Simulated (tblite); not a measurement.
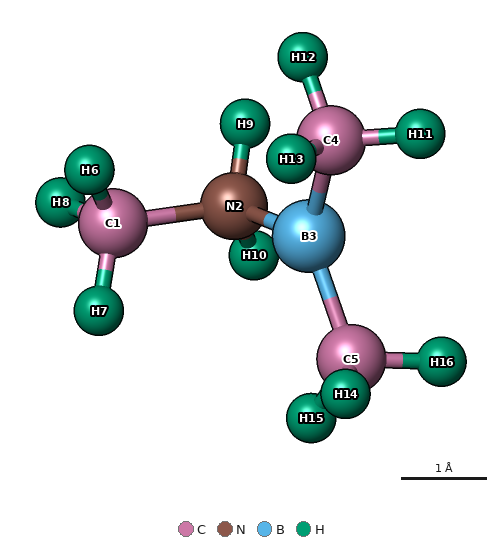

Figure 1. The input geometry (ball-and-stick view, seen at a tilt; atoms are numbered from 1 in the order of the input). Bond lengths as drawn: B–C 1.55 Å, B–N 1.55 Å, C–H 1.09 Å, C–N 1.48 Å and H–N 1.02 Å.

Molecular dynamics, with input and output: C3H11BN (charge +1)

C3H11BN, charge +1, SMILES C[NH2+]B(C)C, computed with GFN2-xTB Langevin dynamics, gas phase (tblite 0.8.0).

It belongs to a series of runs on one base structure; here: H on N replaced by BMe2.

## Input
```
{"job": {"kind": "md", "xc": "GFN2-xTB", "basis": "xTB", "temperature": 200, "steps": 2000, "every": 50}, "charge": 1, "multiplicity": 1}
C      1.908194    -0.025325     0.232436
N      0.834216    -0.224191    -0.772684
B     -0.560549    -0.006321    -0.126931
C     -1.218324    -1.241814     0.536389
C     -1.138826     1.428842    -0.192886
H      1.780176    -0.732229     1.049167
H      1.851899     0.984336     0.633085
H      2.887162    -0.175652    -0.218421
H      0.916746    -1.172585    -1.148628
H      0.986950     0.430418    -1.544725
H     -2.255389    -1.362590     0.223081
H     -0.711433    -2.188219     0.364374
H     -1.293460    -1.109433     1.617422
H     -1.598813     1.742477     0.742745
H     -0.434622     2.200485    -0.494526
H     -1.961526     1.460746    -0.911311
```

The first line tells a small driver script what to run in tblite; the rest is the geometry in Å.

Run as:
```bash
OMP_NUM_THREADS=1 python <driver script> task.json out
```

## Output
```
t/fs     T/K      E/eV
    0.0   162.6   -429.17423
   25.0   102.9   -428.99061
   50.0   174.2   -429.04052
   75.0   139.0   -428.88054
  100.0   159.7   -428.92813
  125.0   159.1   -428.94590
  150.0   170.9   -428.92319
  175.0   128.6   -428.81382
  200.0   126.9   -428.83633
  225.0   187.5   -428.86850
  250.0   147.6   -428.72129
  275.0   256.6   -428.82717
  300.0   205.0   -428.82611
  325.0   199.2   -428.92268
  350.0   194.9   -428.82852
  375.0   132.1   -428.81899
  400.0   125.3   -428.82729
  425.0   121.0   -428.95064
  450.0   161.2   -429.00547
  475.0   156.0   -428.89864
  500.0   201.7   -428.97101
  525.0   169.7   -428.88559
  550.0   165.9   -428.78463
  575.0   156.4   -428.85341
  600.0   193.0   -428.90336
  625.0   196.2   -428.84255
  650.0   164.1   -428.76910
  675.0   194.5   -428.80254
  700.0   262.9   -428.89781
  725.0   206.5   -428.70845
  750.0   273.2   -428.95989
  775.0   209.4   -428.84690
  800.0   254.9   -428.91810
  825.0   204.5   -428.74742
  850.0   187.6   -428.70282
  875.0   207.3   -428.73470
  900.0   224.5   -428.77005
  925.0   234.9   -428.78657
  950.0   263.1   -428.86189
  975.0   240.4   -428.94330
 1000.0   166.3   -428.76639
```

## Trajectory as extended XYZ (Å, eV, eV/Å), 6 of the 41 frames kept, from step=0 to step=40
```
16
Properties=species:S:1:pos:R:3:forces:R:3 step=0 time_fs=0.0 energy=-429.17423 temperature=162.6
C     1.9082   -0.0253    0.2324   -0.0017   0.0015  -0.0024
N     0.8342   -0.2242   -0.7727   -0.0043  -0.0029   0.0009
B    -0.5605   -0.0063   -0.1269   -0.0028  -0.0050   0.0008
C    -1.2183   -1.2418    0.5364   -0.0022  -0.0025   0.0012
C    -1.1388    1.4288   -0.1929    0.0007  -0.0010   0.0034
H     1.7802   -0.7322    1.0492    0.0009   0.0053  -0.0056
H     1.8519    0.9843    0.6331    0.0002  -0.0052   0.0024
H     2.8872   -0.1757   -0.2184    0.0037   0.0033   0.0073
H     0.9167   -1.1726   -1.1486   -0.0029  -0.0002  -0.0095
H     0.9870    0.4304   -1.5447   -0.0036   0.0024   0.0018
H    -2.2554   -1.3626    0.2231    0.0025   0.0028   0.0002
H    -0.7114   -2.1882    0.3644    0.0016   0.0016   0.0071
H    -1.2935   -1.1094    1.6174    0.0012   0.0026  -0.0017
H    -1.5988    1.7425    0.7427   -0.0047  -0.0070   0.0026
H    -0.4346    2.2005   -0.4945    0.0061  -0.0005  -0.0034
H    -1.9615    1.4607   -0.9113    0.0053   0.0047  -0.0050
16
Properties=species:S:1:pos:R:3:forces:R:3 step=8 time_fs=200.0 energy=-428.83633 temperature=126.9
C     1.6150    0.3617   -0.0377   -0.2016   0.4939   0.8695
N     0.4317   -0.4163   -0.5017   -0.0073   0.5743   0.4756
B    -0.8836   -0.2504    0.3386   -0.7811   0.3505  -0.2015
C    -1.4342   -1.6636    0.7278    0.3982   0.6637  -0.1636
C    -1.5617    1.1743    0.3768   -1.3714  -1.4976   1.1991
H     2.0075   -0.0426    0.9193   -0.2597   0.0055  -0.6997
H     1.2690    1.3808    0.2045    0.2228  -0.3060  -0.2297
H     2.4288    0.4397   -0.7599   -0.2617  -0.2750  -0.0079
H     0.6066   -1.4134   -0.4512    0.4623  -0.2903  -0.3728
H     0.1992   -0.1400   -1.4627    0.1715  -0.1096   0.1072
H    -1.5157   -2.2119   -0.1868   -0.0608  -0.4974  -0.8084
H    -0.7407   -2.2340    1.3137    0.5434  -0.2406   0.4259
H    -2.3763   -1.7953    1.2002   -0.7600   0.4315   0.4907
H    -2.1732    1.3714    1.3000    0.7552  -0.3408  -0.5390
H    -0.9096    1.9799    0.2581    0.9160   1.1931  -0.2894
H    -2.3578    1.2566   -0.3678    0.2342  -0.1551  -0.2559
16
Properties=species:S:1:pos:R:3:forces:R:3 step=16 time_fs=400.0 energy=-428.82729 temperature=125.3
C     1.0827    0.3785    0.2172    1.2394  -0.2606  -0.2120
N     0.0635   -0.6759    0.1527    0.1496  -0.7626   0.0566
B    -1.3092   -0.3672    0.7789   -0.3271  -0.5711  -0.8626
C    -2.3759   -1.4691    0.5202   -0.7186   0.3483   1.1209
C    -1.5693    0.9848    1.4439    0.0643   0.3864   0.3532
H     1.2032    0.7653    1.2232   -0.3898   0.1304   0.0016
H     0.9924    1.1572   -0.5122   -1.0840   0.6498  -0.1353
H     2.0763    0.0506   -0.0693    0.3013  -0.8794   0.1528
H     0.3664   -1.4982    0.7068    0.1596   0.4040   0.0783
H    -0.0275   -1.1347   -0.7801    0.0364   0.7905   0.3003
H    -2.1432   -2.3335   -0.0849    0.0049   0.1816  -0.3308
H    -2.7485   -1.8846    1.4682    0.3977  -0.0754   0.1448
H    -3.3246   -0.9854    0.2504    0.2746  -0.1785  -0.6420
H    -2.5449    1.0620    1.8925   -0.4747   0.0427  -0.1159
H    -0.9056    1.2381    2.2515    0.5544  -0.1702   0.4814
H    -1.4164    1.8456    0.7990   -0.1879  -0.0359  -0.3913
16
Properties=species:S:1:pos:R:3:forces:R:3 step=24 time_fs=600.0 energy=-428.90336 temperature=193.0
C     1.2916   -0.0191    0.3500   -1.4657  -0.6815  -0.3199
N    -0.0100   -0.7391    0.0619    0.4309  -0.9326   0.0565
B    -1.3941   -0.2296    0.6484    0.0914  -0.2260  -0.2852
C    -2.6757   -1.0301    0.2436    0.6518   0.2561   0.1060
C    -1.4767    0.9636    1.6325   -0.1056  -1.5493   0.9580
H     1.3151    0.1773    1.3887    0.3384   0.0551   1.0822
H     1.2071    0.9118   -0.1530    0.2480   0.8762  -0.4834
H     2.1631   -0.5646    0.0181   -0.0168  -0.1801  -0.0541
H     0.0956   -1.7695    0.2915   -0.1816   1.1642  -0.0088
H    -0.0966   -0.7417   -0.9593   -0.2056   0.0013  -0.0198
H    -2.5773   -1.7394   -0.5449    0.3736  -0.8474  -0.3743
H    -3.0600   -1.5342    1.1309   -0.1635   0.0401  -0.1030
H    -3.4545   -0.3925   -0.1349   -0.4402   0.5128   0.3075
H    -2.4801    1.0392    2.0609    0.1932   0.1187  -0.1322
H    -0.7930    0.7853    2.4768   -0.1111   0.1257  -0.1224
H    -1.2089    1.9037    1.2577    0.3629   1.2667  -0.6072
16
Properties=species:S:1:pos:R:3:forces:R:3 step=32 time_fs=800.0 energy=-428.91810 temperature=254.9
C     1.4471   -0.1904    1.2241   -0.7556   0.0012  -0.1634
N     0.2376   -0.5043    0.3606    1.2614  -0.1970   0.8015
B    -1.1657   -0.1493    0.8815   -0.4740   0.3733   0.0302
C    -2.2982   -0.5966   -0.1328   -0.3237   0.5911   1.7503
C    -1.2569    0.5962    2.2837    0.6560  -0.2736  -0.0924
H     1.3071   -0.7480    2.1670    0.3532   0.5589  -0.3786
H     1.5552    0.9037    1.3736   -0.2417  -0.7822   0.0812
H     2.3230   -0.5304    0.6834    0.2182  -0.1274   0.1929
H     0.2900   -1.5153    0.1756   -0.2859   0.0061   0.2155
H     0.4577   -0.1262   -0.5524   -0.3316   0.5247  -0.4513
H    -1.9584   -0.9425   -1.0725    0.3249  -0.4491  -0.7707
H    -2.8919   -1.3918    0.3640    0.1550   0.4070  -0.4076
H    -3.0049    0.2220   -0.3264    0.0753  -0.2954   0.1538
H    -2.1454    1.1642    2.5010   -0.4474   0.1100  -0.4043
H    -1.2447   -0.1185    3.1315    0.2933   0.1771  -0.4986
H    -0.4121    1.3032    2.4415   -0.4774  -0.6248  -0.0585
16
Properties=species:S:1:pos:R:3:forces:R:3 step=40 time_fs=1000.0 energy=-428.76639 temperature=166.3
C     1.2724    0.2717    1.6764    0.1668  -1.1107   1.3576
N     0.3501    0.1509    0.5602   -0.0938   0.2947  -0.7113
B    -1.1688    0.0917    0.7628    0.2192   0.7389   0.3735
C    -1.9630   -0.4840   -0.4304   -1.8810   0.4766   1.2282
C    -1.7691    0.6867    2.0552   -0.0865  -0.7377   0.7530
H     1.1317   -0.6260    2.3316   -0.4281   1.0828   0.0507
H     1.2112    1.2420    2.1711   -0.4522  -0.3703   0.1792
H     2.3071    0.1443    1.4505    0.8039   0.1696  -0.9743
H     0.5467   -0.6739    0.0015    0.4730  -0.2437  -0.1885
H     0.4710    0.9587   -0.0606    0.1369  -0.0133  -0.0883
H    -1.7458   -0.0917   -1.3996    0.1490   0.1246  -0.5302
H    -1.7727   -1.5432   -0.4368   -0.1470  -0.5294  -0.2665
H    -3.0852   -0.3364   -0.2312    1.5192  -0.3813  -0.5711
H    -2.1626    1.6892    1.8576    0.2170  -0.0991   0.2642
H    -2.6671    0.0839    2.2442    0.0168   0.2940   0.3120
H    -1.1547    0.6636    3.0014   -0.6133   0.3044  -1.1881
```

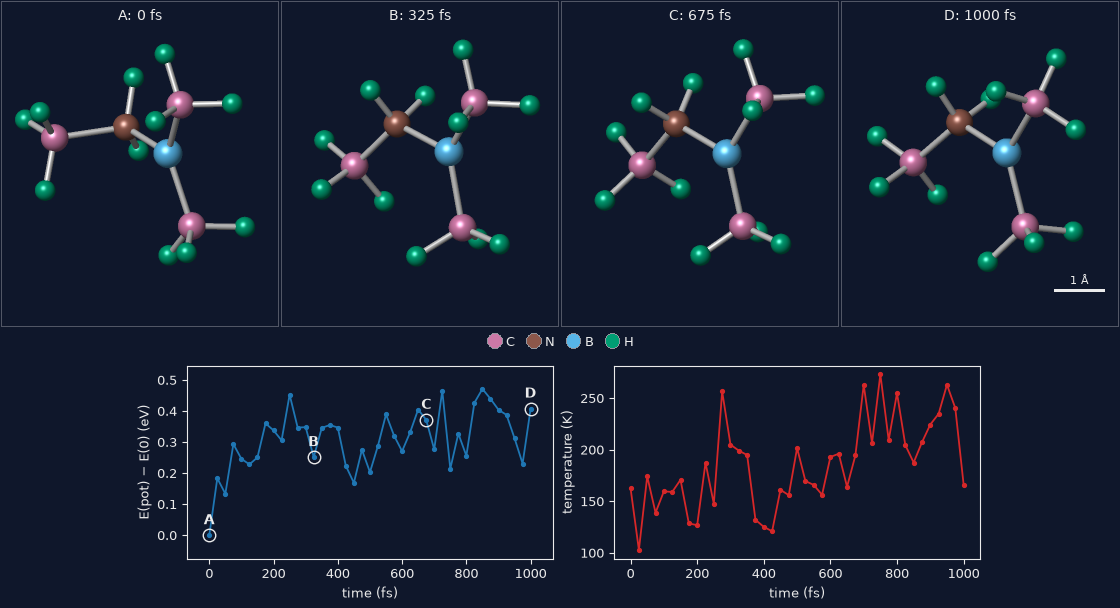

Figure 2. Frames of the molecular dynamics (ball-and-stick, seen at a tilt) above the curves, on which the letters mark them. The trajectory kept here has 41 frames over 1000 fs. The temperature starts at 163 K, ranges from 103 to 273 K and averages 208 K over the second half. The potential energy ends 0.408 eV above its first value. After an unweighted best fit of the last frame on the first, the root-mean-square displacement is 1.27 Å, and H16 has moved furthest (2.57 Å).

## Results in brief

- outcome: finished
- mean temperature over the second half: 208 K
- trajectory: 41 frames kept, 1000 fs
- hardware: 1 CPU thread, shared host
- wall time: 20 s
- peak memory: 0.18 GiB

Hardware used: one thread of Intel Xeon at 2.5 GHz. The machine was shared with other jobs.
